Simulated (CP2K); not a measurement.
# PM6 run of BCNF2 (SMILES N#CB(F)F)

Aim: the vertical electron affinity of BCNF2 at PM6, from 2 runs. 

The results are computed with CP2K 2026.2.

5 further runs of the same task are left out: 2 that didn't finish, 3 set aside as unsound or not needed. Runs told in other sessions of the task aren't counted.

**1. The structure to begin with**

BCNF2 has 5 atoms, charge 0, and is taken as a singlet. As SMILES, `N#CB(F)F`. The shape is that of a PBE0-D4/def2-TZVP optimisation.

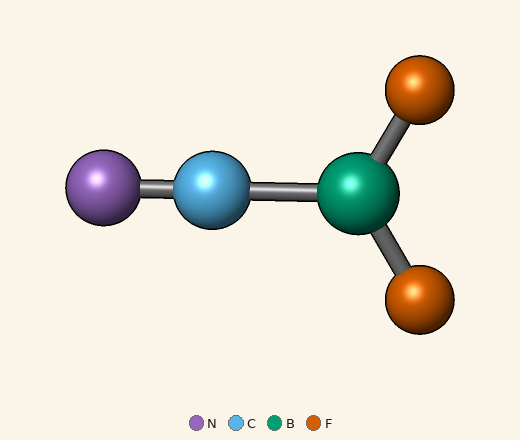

Viewed from a chosen angle; nitrogen purple, carbon blue, boron teal, fluorine orange.

**2. The energy at PM6**

The input, job.inp:

```
&GLOBAL
   PROJECT job
   RUN_TYPE ENERGY
   PRINT_LEVEL MEDIUM
&END GLOBAL

&FORCE_EVAL
   METHOD QUICKSTEP
   &DFT
      &QS
         METHOD PM6
         EPS_DEFAULT 1.0E-10
         &SE
            &COULOMB
               CUTOFF [angstrom] 50
               RC_RANGE [angstrom] 0
            &END COULOMB
            &EXCHANGE
               CUTOFF [angstrom] 50
               RC_RANGE [angstrom] 0
            &END EXCHANGE
         &END SE
      &END QS
      &POISSON
         PERIODIC NONE
         POISSON_SOLVER ANALYTIC
      &END POISSON
      &SCF
         SCF_GUESS ATOMIC
         EPS_SCF 1.0E-06
         MAX_SCF 100
         &DIAGONALIZATION
            ALGORITHM STANDARD
         &END DIAGONALIZATION
         &MIXING
            METHOD DIRECT_P_MIXING
            ALPHA 0.4
         &END MIXING
      &END SCF
      &PRINT
         &MOMENTS
            PERIODIC F
            REFERENCE COM
            MAX_MOMENT 1
         &END MOMENTS
         &MO ON
            ENERGIES T
            OCCUPATION_NUMBERS T
            NDIGITS 6
            &EACH
               QS_SCF 0
            &END EACH
            ADD_LAST NUMERIC
         &END MO
         &HIRSHFELD OFF
         &END HIRSHFELD
      &END PRINT
   &END DFT
   &SUBSYS
      &CELL
         ABC 14.2 15.1 13.7
         PERIODIC NONE
      &END CELL
      &COORD
         N      6.016850     9.083800     7.721450
         C      6.412550     8.098900     7.279750
         B      6.943950     6.776700     6.686650
         F      8.183150     6.421300     6.894250
         F      6.153250     6.016200     5.978550
      &END COORD
   &END SUBSYS
&END FORCE_EVAL
```

Run with:

```sh
$ OMP_NUM_THREADS=1 cp2k.psmp -i job.inp -o job.out
```

What it wrote:

```text
CP2K| version string:                                       CP2K version 2026.2
[...]
 GLOBAL| Method name                                                        CP2K
[...]
 GLOBAL| Run type                                                         ENERGY
[...]
                             - Atoms:                                          5
[...]
                             - Spherical basis functions:                     20
[...]
 Number of electrons:                                                         26
[...]
     1 P_Mix/Diag. 0.40E+00    0.0     0.78529953       -43.0959341068 -4.31E+01
[...]
    16 DIIS/Diag.  0.25E-06    0.0     0.00000040       -47.8523111876 -2.20E-11
  *** SCF run converged in    16 steps ***
  Core-core repulsion energy [eV]:                           1519.41245658223670
  Core Hamiltonian energy [eV]:                             -2164.85410852139103
  Two-electron integral energy [eV]:                        -1313.37191242195922
  Electronic energy [eV]:                                   -2821.54006473237041
  Total energy [eV]:                                        -1302.12760815013417
  Atomic reference energy [eV]:                              1295.83831528457199
  Heat of formation [kcal/mol]:                              -145.03455044618087
[...]
 SE_DIPOLE| Moment [Debye]         -0.56670479       1.41047675       0.63273675
 SE_DIPOLE| Derivative [a.u.]       0.00000000       0.00000000       0.00000000
 ENERGY| Total FORCE_EVAL ( QS ) energy [hartree]            -47.852311187635550
[...]
```

Wall time 0.26 s (1 thread of Arm Neoverse V1, shared host).

**3. The doublet anion**

The input, gas.inp:

```
&FORCE_EVAL
 METHOD QS
 &DFT
  CHARGE -1
  MULTIPLICITY 2
  LSD T
  &QS
   METHOD PM6
   EPS_DEFAULT 1.0E-10
   &SE
    &COULOMB
     CUTOFF [angstrom] 50
     RC_RANGE [angstrom] 0
    &END
    &EXCHANGE
     CUTOFF [angstrom] 50
     RC_RANGE [angstrom] 0
    &END
   &END
  &END
  &POISSON
   PERIODIC NONE
   POISSON_SOLVER ANALYTIC
  &END
  &SCF
   SCF_GUESS ATOMIC
   EPS_SCF 1.0E-06
   MAX_SCF 100
   &DIAGONALIZATION
    ALGORITHM STANDARD
   &END
   &MIXING
    METHOD DIRECT_P_MIXING
    ALPHA 0.4
   &END
  &END
  &PRINT
   &MOMENTS
    PERIODIC F
    REFERENCE COM
    MAX_MOMENT 1
   &END
   &MO ON
    ENERGIES T
    OCCUPATION_NUMBERS T
    NDIGITS 6
    &EACH
     QS_SCF 0
    &END
    ADD_LAST NUMERIC
   &END
   &HIRSHFELD OFF
   &END
  &END
 &END
 &SUBSYS
  &CELL
   ABC [angstrom] 14.2 15.1 13.7
   PERIODIC NONE
  &END
  &COORD
   N      6.016850     9.083800     7.721450
   C      6.412550     8.098900     7.279750
   B      6.943950     6.776700     6.686650
   F      8.183150     6.421300     6.894250
   F      6.153250     6.016200     5.978550
  &END
 &END
&END

&GLOBAL
 PROJECT gas
 RUN_TYPE ENERGY
 PRINT_LEVEL MEDIUM
&END
```

Run with:

```sh
$ OMP_NUM_THREADS=1 cp2k.psmp gas.inp > gas.out
```

What it wrote:

```text
CP2K| version string:                                       CP2K version 2026.2
[...]
 GLOBAL| Method name                                                        CP2K
[...]
 GLOBAL| Run type                                                         ENERGY
[...]
                             - Atoms:                                          5
[...]
                             - Spherical basis functions:                     20
[...]
 Number of electrons:                                                         14
[...]
     1 P_Mix/Diag. 0.40E+00    0.0     0.59446483       -43.4686718119 -4.35E+01
[...]
    37 DIIS/Diag.  0.30E-06    0.0     0.00000040       -47.8545172173 -1.03E-11
  *** SCF run converged in    37 steps ***
  Core-core repulsion energy [eV]:                           1519.41245658223670
  Core Hamiltonian energy [eV]:                             -2209.23685377693437
  Two-electron integral energy [eV]:                        -1224.72648015069331
  Electronic energy [eV]:                                   -2821.60009385228068
  Total energy [eV]:                                        -1302.18763727004443
  Atomic reference energy [eV]:                              1295.83831528457199
  Heat of formation [kcal/mol]:                              -146.41885494685329
[...]
 SE_DIPOLE| Moment [Debye]         -0.85175877       2.11925793       0.95127942
 SE_DIPOLE| Derivative [a.u.]       0.00000000       0.00000000       0.00000000
 ENERGY| Total FORCE_EVAL ( QS ) energy [hartree]            -47.854517217296760
[...]
```

Run time: 0.32 s. Hardware: 1 thread of Arm Neoverse V1, shared host.

**4. Outcome**

Level: PM6.

| quantity | value |
| --- | --- |
| singlet BCNF2: total energy | -47.85231 Eh |
| singlet BCNF2: dipole moment | 1.65 D |
| singlet BCNF2: HOMO energy | -12.65 eV |
| singlet BCNF2: heat of formation | -145.0 kcal/mol |
| doublet anion: total energy | -47.85452 Eh |
| doublet anion: HOMO energy (highest over α and β) | -0.47 eV |
| doublet anion: heat of formation | -146.4 kcal/mol |
| vertical electron affinity (to the doublet anion) | 0.060 eV |

In words: At fixed nuclei the extra electron is bound by 0.06 eV (5.8 kJ/mol). A minimal valence basis can't be trusted even for the sign of an electron affinity.
